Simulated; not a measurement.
# Molecular dynamics of SiH3Cl (part 1 of 3)

System: SiH3Cl.
Method: RKS BHLYP/def2-SVP.

It belongs to a series of runs on one base structure; here: dynamics from the start. Figures and captions count atoms from 1; the log counts them from 0 in places.

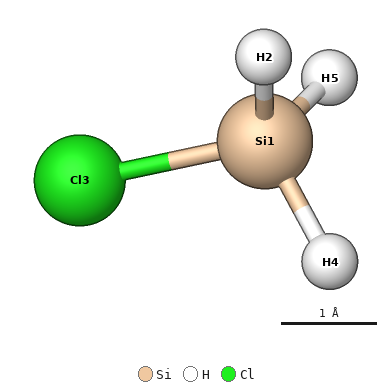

Fig. 1: The starting structure (ball-and-stick view, seen at a tilt; atoms are numbered from 1 in the order of the input). Bond lengths as drawn: Cl–Si 2.07 Å and H–Si 1.48 Å.

Input file
```yaml
crystal:
  periodic: [false, false, false]
  atoms:
    - { symbol: Si, position_ang: [0.006445, 0.0, -0.001865] }
    - { symbol: H, position_ang: [0.0228, 0.0, 1.473635] }
    - { symbol: Cl, position_ang: [1.954337, 0.0, -0.690176] }
    - { symbol: H, position_ang: [-0.675191, 1.209538, -0.501647] }
    - { symbol: H, position_ang: [-0.675191, -1.209538, -0.501647] }
basis:
  gaussian: { orbitals: def2-SVP }
hamiltonian:
  xc: { name: BHLYP }
md:
  timestep: 0.5
  n_steps: 250
  ensemble: nve
  temperature: 400.0
  initial_velocities: maxwell_boltzmann
  seed: 276388
```

Launch command:
```bash
dft run input.yaml --threads 1 --pin off --max-ram 2048MiB --backend cpu --events-out ev --progress --plain --runs-dir out
```

What the program printed
```
Engine: dft, aarch64-unknown-linux-gnu
Functional definition: BHLYP
  parameter a = 0.5
  exchange = (1 - a)*b88_x + a*exact_x
  correlation = lyp_c
511 factors; integrals over basis functions are off by at most 1.5e-4 eV
mean field evaluation 1: about -20443.4994 eV, gradient 8.3e0 eV
mean field evaluation 2: about -20443.6366 eV, gradient 4.8e0 eV
mean field evaluation 4: about -20443.6969 eV, gradient 7.3e-2 eV
mean field evaluation 8: about -20443.6971 eV, gradient 4.5e-4 eV
mean field -20443.69709124 eV, -751.2920108675 hartree, gradient 1.2e-5 eV, S^2 0.000000; 0 other end points of the search recorded, 0 dependent functions left out
the calculation of the forces begins
reference -20443.69722707 eV, -751.2920158591 hartree; 17, 17 occupied and 34, 34 virtual orbitals, 511 factors
md step     0: t =     0.00 fs  T =   400.0 K  F+E_penalty+E_count = -20443.69709124 eV  E_kin = 0.155112 eV  conserved = -20443.54197924 eV  (22 SCF iters)
these checks for a lower state are left out or cut short: starts, cluster_reference, orbital_swaps, neighbouring_geometries, increment
511 factors; integrals over basis functions are off by at most 1.6e-4 eV
mean field evaluation 16: about -20443.6950 eV, gradient 8.2e-3 eV
mean field -20443.69500664 eV, -751.2919342597 hartree, gradient 2.0e-5 eV, S^2 0.000000; 0 other end points of the search recorded, 0 dependent functions left out
the calculation of the forces begins
reference -20443.69514245 eV, -751.2919392506 hartree; 17, 17 occupied and 34, 34 virtual orbitals, 511 factors
md step     1: t =     0.50 fs  T =   394.7 K  F+E_penalty+E_count = -20443.69500664 eV  E_kin = 0.153045 eV  conserved = -20443.54196131 eV  (22 SCF iters)
[... from here on the SCF iterations and repeated set-up lines of each step are left out, up to the last step ...]
md step     2: t =     1.00 fs  T =   379.4 K  F+E_penalty+E_count = -20443.68903885 eV  E_kin = 0.147119 eV  conserved = -20443.54191960 eV  (22 SCF iters)
md step     3: t =     1.50 fs  T =   355.8 K  F+E_penalty+E_count = -20443.67983358 eV  E_kin = 0.137972 eV  conserved = -20443.54186174 eV  (20 SCF iters)
md step     4: t =     2.00 fs  T =   326.2 K  F+E_penalty+E_count = -20443.66829717 eV  E_kin = 0.126501 eV  conserved = -20443.54179662 eV  (20 SCF iters)
md step     5: t =     2.50 fs  T =   293.3 K  F+E_penalty+E_count = -20443.65545583 eV  E_kin = 0.113722 eV  conserved = -20443.54173359 eV  (20 SCF iters)
md step     6: t =     3.00 fs  T =   259.5 K  F+E_penalty+E_count = -20443.64231389 eV  E_kin = 0.100635 eV  conserved = -20443.54167912 eV  (20 SCF iters)
md step     7: t =     3.50 fs  T =   227.2 K  F+E_penalty+E_count = -20443.62973724 eV  E_kin = 0.088098 eV  conserved = -20443.54163904 eV  (19 SCF iters)
md step     8: t =     4.00 fs  T =   197.9 K  F+E_penalty+E_count = -20443.61836435 eV  E_kin = 0.076748 eV  conserved = -20443.54161632 eV  (20 SCF iters)
md step     9: t =     4.50 fs  T =   172.6 K  F+E_penalty+E_count = -20443.60855796 eV  E_kin = 0.066946 eV  conserved = -20443.54161156 eV  (20 SCF iters)
md step    10: t =     5.00 fs  T =   151.6 K  F+E_penalty+E_count = -20443.60039623 eV  E_kin = 0.058773 eV  conserved = -20443.54162276 eV  (20 SCF iters)
md step    11: t =     5.50 fs  T =   134.2 K  F+E_penalty+E_count = -20443.59370294 eV  E_kin = 0.052057 eV  conserved = -20443.54164555 eV  (20 SCF iters)
md step    12: t =     6.00 fs  T =   119.8 K  F+E_penalty+E_count = -20443.58811467 eV  E_kin = 0.046440 eV  conserved = -20443.54167491 eV  (20 SCF iters)
md step    13: t =     6.50 fs  T =   106.9 K  F+E_penalty+E_count = -20443.58317325 eV  E_kin = 0.041470 eV  conserved = -20443.54170331 eV  (20 SCF iters)
md step    14: t =     7.00 fs  T =    94.7 K  F+E_penalty+E_count = -20443.57844180 eV  E_kin = 0.036719 eV  conserved = -20443.54172319 eV  (20 SCF iters)
md step    15: t =     7.50 fs  T =    82.3 K  F+E_penalty+E_count = -20443.57362368 eV  E_kin = 0.031896 eV  conserved = -20443.54172794 eV  (20 SCF iters)
md step    16: t =     8.00 fs  T =    69.5 K  F+E_penalty+E_count = -20443.56866620 eV  E_kin = 0.026953 eV  conserved = -20443.54171324 eV  (20 SCF iters)
md step    17: t =     8.50 fs  T =    57.1 K  F+E_penalty+E_count = -20443.56382498 eV  E_kin = 0.022146 eV  conserved = -20443.54167861 eV  (20 SCF iters)
md step    18: t =     9.00 fs  T =    46.5 K  F+E_penalty+E_count = -20443.55966587 eV  E_kin = 0.018037 eV  conserved = -20443.54162892 eV  (20 SCF iters)
md step    19: t =     9.50 fs  T =    39.7 K  F+E_penalty+E_count = -20443.55698775 eV  E_kin = 0.015414 eV  conserved = -20443.54157355 eV  (20 SCF iters)
md step    20: t =    10.00 fs  T =    39.1 K  F+E_penalty+E_count = -20443.55667134 eV  E_kin = 0.015146 eV  conserved = -20443.54152535 eV  (17 SCF iters)
md step    21: t =    10.50 fs  T =    46.4 K  F+E_penalty+E_count = -20443.55947789 eV  E_kin = 0.017981 eV  conserved = -20443.54149739 eV  (17 SCF iters)
md step    22: t =    11.00 fs  T =    62.8 K  F+E_penalty+E_count = -20443.56584542 eV  E_kin = 0.024346 eV  conserved = -20443.54149938 eV  (21 SCF iters)
md step    23: t =    11.50 fs  T =    88.2 K  F+E_penalty+E_count = -20443.57573866 eV  E_kin = 0.034204 eV  conserved = -20443.54153465 eV  (17 SCF iters)
md step    24: t =    12.00 fs  T =   121.2 K  F+E_penalty+E_count = -20443.58859901 eV  E_kin = 0.047000 eV  conserved = -20443.54159877 eV  (20 SCF iters)
md step    25: t =    12.50 fs  T =   159.2 K  F+E_penalty+E_count = -20443.60341330 eV  E_kin = 0.061733 eV  conserved = -20443.54168076 eV  (20 SCF iters)
md step    26: t =    13.00 fs  T =   198.9 K  F+E_penalty+E_count = -20443.61888446 eV  E_kin = 0.077118 eV  conserved = -20443.54176614 eV  (20 SCF iters)
md step    27: t =    13.50 fs  T =   236.8 K  F+E_penalty+E_count = -20443.63365808 eV  E_kin = 0.091817 eV  conserved = -20443.54184062 eV  (20 SCF iters)
md step    28: t =    14.00 fs  T =   269.9 K  F+E_penalty+E_count = -20443.64654655 eV  E_kin = 0.104653 eV  conserved = -20443.54189347 eV  (20 SCF iters)
md step    29: t =    14.50 fs  T =   296.0 K  F+E_penalty+E_count = -20443.65669993 eV  E_kin = 0.114781 eV  conserved = -20443.54191925 eV  (22 SCF iters)
md step    30: t =    15.00 fs  T =   314.0 K  F+E_penalty+E_count = -20443.66369429 eV  E_kin = 0.121776 eV  conserved = -20443.54191808 eV  (21 SCF iters)
md step    31: t =    15.50 fs  T =   324.0 K  F+E_penalty+E_count = -20443.66753288 eV  E_kin = 0.125638 eV  conserved = -20443.54189470 eV  (21 SCF iters)
md step    32: t =    16.00 fs  T =   326.8 K  F+E_penalty+E_count = -20443.66857515 eV  E_kin = 0.126719 eV  conserved = -20443.54185660 eV  (21 SCF iters)
md step    33: t =    16.50 fs  T =   323.9 K  F+E_penalty+E_count = -20443.66742037 eV  E_kin = 0.125608 eV  conserved = -20443.54181223 eV  (19 SCF iters)
md step    34: t =    17.00 fs  T =   317.2 K  F+E_penalty+E_count = -20443.66477387 eV  E_kin = 0.123004 eV  conserved = -20443.54177001 eV  (19 SCF iters)
md step    35: t =    17.50 fs  T =   308.4 K  F+E_penalty+E_count = -20443.66131736 eV  E_kin = 0.119582 eV  conserved = -20443.54173560 eV  (19 SCF iters)
md step    36: t =    18.00 fs  T =   298.9 K  F+E_penalty+E_count = -20443.65760601 eV  E_kin = 0.115892 eV  conserved = -20443.54171388 eV  (19 SCF iters)
md step    37: t =    18.50 fs  T =   289.6 K  F+E_penalty+E_count = -20443.65399354 eV  E_kin = 0.112286 eV  conserved = -20443.54170706 eV  (19 SCF iters)
md step    38: t =    19.00 fs  T =   280.8 K  F+E_penalty+E_count = -20443.65059610 eV  E_kin = 0.108881 eV  conserved = -20443.54171505 eV  (19 SCF iters)
md step    39: t =    19.50 fs  T =   272.2 K  F+E_penalty+E_count = -20443.64729316 eV  E_kin = 0.105558 eV  conserved = -20443.54173559 eV  (20 SCF iters)
md step    40: t =    20.00 fs  T =   263.0 K  F+E_penalty+E_count = -20443.64376412 eV  E_kin = 0.102000 eV  conserved = -20443.54176388 eV  (20 SCF iters)
md step    41: t =    20.50 fs  T =   252.1 K  F+E_penalty+E_count = -20443.63956099 eV  E_kin = 0.097766 eV  conserved = -20443.54179473 eV  (20 SCF iters)
md step    42: t =    21.00 fs  T =   238.2 K  F+E_penalty+E_count = -20443.63420488 eV  E_kin = 0.092385 eV  conserved = -20443.54182031 eV  (20 SCF iters)
md step    43: t =    21.50 fs  T =   220.4 K  F+E_penalty+E_count = -20443.62730610 eV  E_kin = 0.085473 eV  conserved = -20443.54183287 eV  (20 SCF iters)
md step    44: t =    22.00 fs  T =   198.2 K  F+E_penalty+E_count = -20443.61868605 eV  E_kin = 0.076860 eV  conserved = -20443.54182574 eV  (21 SCF iters)
md step    45: t =    22.50 fs  T =   172.0 K  F+E_penalty+E_count = -20443.60848110 eV  E_kin = 0.066686 eV  conserved = -20443.54179492 eV  (20 SCF iters)
md step    46: t =    23.00 fs  T =   143.0 K  F+E_penalty+E_count = -20443.59720167 eV  E_kin = 0.055461 eV  conserved = -20443.54174100 eV  (20 SCF iters)
md step    47: t =    23.50 fs  T =   113.6 K  F+E_penalty+E_count = -20443.58571998 eV  E_kin = 0.044050 eV  conserved = -20443.54166985 eV  (20 SCF iters)
md step    48: t =    24.00 fs  T =    86.6 K  F+E_penalty+E_count = -20443.57517273 eV  E_kin = 0.033580 eV  conserved = -20443.54159282 eV  (20 SCF iters)
md step    49: t =    24.50 fs  T =    65.1 K  F+E_penalty+E_count = -20443.56678247 eV  E_kin = 0.025258 eV  conserved = -20443.54152435 eV  (20 SCF iters)
md step    50: t =    25.00 fs  T =    52.0 K  F+E_penalty+E_count = -20443.56163085 eV  E_kin = 0.020152 eV  conserved = -20443.54147877 eV  (17 SCF iters)
md step    51: t =    25.50 fs  T =    48.9 K  F+E_penalty+E_count = -20443.56043653 eV  E_kin = 0.018970 eV  conserved = -20443.54146619 eV  (17 SCF iters)
md step    52: t =    26.00 fs  T =    56.5 K  F+E_penalty+E_count = -20443.56339870 eV  E_kin = 0.021909 eV  conserved = -20443.54148948 eV  (17 SCF iters)
md step    53: t =    26.50 fs  T =    73.8 K  F+E_penalty+E_count = -20443.57015213 eV  E_kin = 0.028609 eV  conserved = -20443.54154345 eV  (20 SCF iters)
md step    54: t =    27.00 fs  T =    98.6 K  F+E_penalty+E_count = -20443.57984711 eV  E_kin = 0.038231 eV  conserved = -20443.54161646 eV  (20 SCF iters)
md step    55: t =    27.50 fs  T =   128.0 K  F+E_penalty+E_count = -20443.59132962 eV  E_kin = 0.049636 eV  conserved = -20443.54169387 eV  (20 SCF iters)
md step    56: t =    28.00 fs  T =   158.9 K  F+E_penalty+E_count = -20443.60336959 eV  E_kin = 0.061608 eV  conserved = -20443.54176193 eV  (20 SCF iters)
md step    57: t =    28.50 fs  T =   188.4 K  F+E_penalty+E_count = -20443.61487744 eV  E_kin = 0.073067 eV  conserved = -20443.54181091 eV  (20 SCF iters)
md step    58: t =    29.00 fs  T =   214.6 K  F+E_penalty+E_count = -20443.62506038 eV  E_kin = 0.083224 eV  conserved = -20443.54183610 eV  (20 SCF iters)
md step    59: t =    29.50 fs  T =   236.4 K  F+E_penalty+E_count = -20443.63349679 eV  E_kin = 0.091658 eV  conserved = -20443.54183859 eV  (20 SCF iters)
md step    60: t =    30.00 fs  T =   253.5 K  F+E_penalty+E_count = -20443.64012633 eV  E_kin = 0.098303 eV  conserved = -20443.54182315 eV  (20 SCF iters)
md step    61: t =    30.50 fs  T =   266.6 K  F+E_penalty+E_count = -20443.64517736 eV  E_kin = 0.103381 eV  conserved = -20443.54179683 eV  (20 SCF iters)
md step    62: t =    31.00 fs  T =   276.7 K  F+E_penalty+E_count = -20443.64905755 eV  E_kin = 0.107290 eV  conserved = -20443.54176772 eV  (20 SCF iters)
md step    63: t =    31.50 fs  T =   284.9 K  F+E_penalty+E_count = -20443.65223136 eV  E_kin = 0.110490 eV  conserved = -20443.54174175 eV  (20 SCF iters)
md step    64: t =    32.00 fs  T =   292.4 K  F+E_penalty+E_count = -20443.65511222 eV  E_kin = 0.113387 eV  conserved = -20443.54172480 eV  (20 SCF iters)
md step    65: t =    32.50 fs  T =   299.8 K  F+E_penalty+E_count = -20443.65797295 eV  E_kin = 0.116253 eV  conserved = -20443.54172021 eV  (20 SCF iters)
md step    66: t =    33.00 fs  T =   307.3 K  F+E_penalty+E_count = -20443.66088972 eV  E_kin = 0.119160 eV  conserved = -20443.54172944 eV  (21 SCF iters)
md step    67: t =    33.50 fs  T =   314.5 K  F+E_penalty+E_count = -20443.66371817 eV  E_kin = 0.121966 eV  conserved = -20443.54175185 eV  (20 SCF iters)
md step    68: t =    34.00 fs  T =   320.6 K  F+E_penalty+E_count = -20443.66610342 eV  E_kin = 0.124319 eV  conserved = -20443.54178482 eV  (19 SCF iters)
md step    69: t =    34.50 fs  T =   324.2 K  F+E_penalty+E_count = -20443.66752255 eV  E_kin = 0.125699 eV  conserved = -20443.54182333 eV  (20 SCF iters)
md step    70: t =    35.00 fs  T =   323.6 K  F+E_penalty+E_count = -20443.66736047 eV  E_kin = 0.125498 eV  conserved = -20443.54186208 eV  (20 SCF iters)
md step    71: t =    35.50 fs  T =   317.5 K  F+E_penalty+E_count = -20443.66500790 eV  E_kin = 0.123115 eV  conserved = -20443.54189323 eV  (20 SCF iters)
md step    72: t =    36.00 fs  T =   304.5 K  F+E_penalty+E_count = -20443.65998150 eV  E_kin = 0.118072 eV  conserved = -20443.54190915 eV  (22 SCF iters)
md step    73: t =    36.50 fs  T =   284.0 K  F+E_penalty+E_count = -20443.65204401 eV  E_kin = 0.110141 eV  conserved = -20443.54190336 eV  (22 SCF iters)
md step    74: t =    37.00 fs  T =   256.4 K  F+E_penalty+E_count = -20443.64130462 eV  E_kin = 0.099432 eV  conserved = -20443.54187219 eV  (20 SCF iters)
md step    75: t =    37.50 fs  T =   223.0 K  F+E_penalty+E_count = -20443.62827272 eV  E_kin = 0.086456 eV  conserved = -20443.54181659 eV  (20 SCF iters)
md step    76: t =    38.00 fs  T =   185.9 K  F+E_penalty+E_count = -20443.61384007 eV  E_kin = 0.072097 eV  conserved = -20443.54174291 eV  (20 SCF iters)
md step    77: t =    38.50 fs  T =   148.3 K  F+E_penalty+E_count = -20443.59917892 eV  E_kin = 0.057517 eV  conserved = -20443.54166231 eV  (20 SCF iters)
md step    78: t =    39.00 fs  T =   113.4 K  F+E_penalty+E_count = -20443.58556493 eV  E_kin = 0.043976 eV  conserved = -20443.54158882 eV  (19 SCF iters)
md step    79: t =    39.50 fs  T =    84.1 K  F+E_penalty+E_count = -20443.57415773 eV  E_kin = 0.032622 eV  conserved = -20443.54153585 eV  (19 SCF iters)
md step    80: t =    40.00 fs  T =    62.6 K  F+E_penalty+E_count = -20443.56579266 eV  E_kin = 0.024280 eV  conserved = -20443.54151252 eV  (17 SCF iters)
md step    81: t =    40.50 fs  T =    49.8 K  F+E_penalty+E_count = -20443.56084001 eV  E_kin = 0.019319 eV  conserved = -20443.54152095 eV  (17 SCF iters)
md step    82: t =    41.00 fs  T =    45.4 K  F+E_penalty+E_count = -20443.55917170 eV  E_kin = 0.017616 eV  conserved = -20443.54155575 eV  (17 SCF iters)
md step    83: t =    41.50 fs  T =    48.1 K  F+E_penalty+E_count = -20443.56024310 eV  E_kin = 0.018637 eV  conserved = -20443.54160593 eV  (20 SCF iters)
md step    84: t =    42.00 fs  T =    55.7 K  F+E_penalty+E_count = -20443.56326211 eV  E_kin = 0.021604 eV  conserved = -20443.54165822 eV  (20 SCF iters)
md step    85: t =    42.50 fs  T =    66.3 K  F+E_penalty+E_count = -20443.56739458 eV  E_kin = 0.025694 eV  conserved = -20443.54170102 eV  (20 SCF iters)
md step    86: t =    43.00 fs  T =    77.9 K  F+E_penalty+E_count = -20443.57194915 eV  E_kin = 0.030222 eV  conserved = -20443.54172666 eV  (20 SCF iters)
md step    87: t =    43.50 fs  T =    89.7 K  F+E_penalty+E_count = -20443.57650016 eV  E_kin = 0.034768 eV  conserved = -20443.54173261 eV  (20 SCF iters)
md step    88: t =    44.00 fs  T =   101.1 K  F+E_penalty+E_count = -20443.58092985 eV  E_kin = 0.039208 eV  conserved = -20443.54172142 eV  (21 SCF iters)
md step    89: t =    44.50 fs  T =   112.7 K  F+E_penalty+E_count = -20443.58539414 eV  E_kin = 0.043695 eV  conserved = -20443.54169874 eV  (20 SCF iters)
md step    90: t =    45.00 fs  T =   125.2 K  F+E_penalty+E_count = -20443.59023502 eV  E_kin = 0.048563 eV  conserved = -20443.54167196 eV  (20 SCF iters)
md step    91: t =    45.50 fs  T =   139.8 K  F+E_penalty+E_count = -20443.59586664 eV  E_kin = 0.054218 eV  conserved = -20443.54164870 eV  (20 SCF iters)
md step    92: t =    46.00 fs  T =   157.4 K  F+E_penalty+E_count = -20443.60265960 eV  E_kin = 0.061026 eV  conserved = -20443.54163401 eV  (20 SCF iters)
md step    93: t =    46.50 fs  T =   178.5 K  F+E_penalty+E_count = -20443.61084826 eV  E_kin = 0.069216 eV  conserved = -20443.54163233 eV  (20 SCF iters)
md step    94: t =    47.00 fs  T =   203.3 K  F+E_penalty+E_count = -20443.62046315 eV  E_kin = 0.078818 eV  conserved = -20443.54164560 eV  (20 SCF iters)
md step    95: t =    47.50 fs  T =   231.1 K  F+E_penalty+E_count = -20443.63129848 eV  E_kin = 0.089625 eV  conserved = -20443.54167383 eV  (20 SCF iters)
md step    96: t =    48.00 fs  T =   261.0 K  F+E_penalty+E_count = -20443.64291110 eV  E_kin = 0.101196 eV  conserved = -20443.54171509 eV  (19 SCF iters)
md step    97: t =    48.50 fs  T =   291.1 K  F+E_penalty+E_count = -20443.65464973 eV  E_kin = 0.112884 eV  conserved = -20443.54176595 eV  (20 SCF iters)
md step    98: t =    49.00 fs  T =   319.5 K  F+E_penalty+E_count = -20443.66571046 eV  E_kin = 0.123890 eV  conserved = -20443.54182095 eV  (20 SCF iters)
md step    99: t =    49.50 fs  T =   343.9 K  F+E_penalty+E_count = -20443.67521967 eV  E_kin = 0.133345 eV  conserved = -20443.54187464 eV  (20 SCF iters)
md step   100: t =    50.00 fs  T =   362.1 K  F+E_penalty+E_count = -20443.68233314 eV  E_kin = 0.140414 eV  conserved = -20443.54191944 eV  (22 SCF iters)
md step   101: t =    50.50 fs  T =   372.4 K  F+E_penalty+E_count = -20443.68635202 eV  E_kin = 0.144404 eV  conserved = -20443.54194814 eV  (22 SCF iters)
md step   102: t =    51.00 fs  T =   373.6 K  F+E_penalty+E_count = -20443.68683524 eV  E_kin = 0.144880 eV  conserved = -20443.54195485 eV  (22 SCF iters)
md step   103: t =    51.50 fs  T =   365.6 K  F+E_penalty+E_count = -20443.68369036 eV  E_kin = 0.141754 eV  conserved = -20443.54193647 eV  (21 SCF iters)
md step   104: t =    52.00 fs  T =   349.0 K  F+E_penalty+E_count = -20443.67721852 eV  E_kin = 0.135324 eV  conserved = -20443.54189435 eV  (22 SCF iters)
md step   105: t =    52.50 fs  T =   325.6 K  F+E_penalty+E_count = -20443.66809152 eV  E_kin = 0.126257 eV  conserved = -20443.54183458 eV  (20 SCF iters)
md step   106: t =    53.00 fs  T =   297.8 K  F+E_penalty+E_count = -20443.65725309 eV  E_kin = 0.115485 eV  conserved = -20443.54176776 eV  (20 SCF iters)
md step   107: t =    53.50 fs  T =   268.3 K  F+E_penalty+E_count = -20443.64575380 eV  E_kin = 0.104047 eV  conserved = -20443.54170648 eV  (20 SCF iters)
```

Run time: the BHLYP/def2-SVP dynamics run behind this (5 atoms in its input) took 4.1 min of wall time on one thread of Arm Neoverse V1, with a peak memory of 0.091 GiB. The host was shared, so the time is rough. The program was a development build.
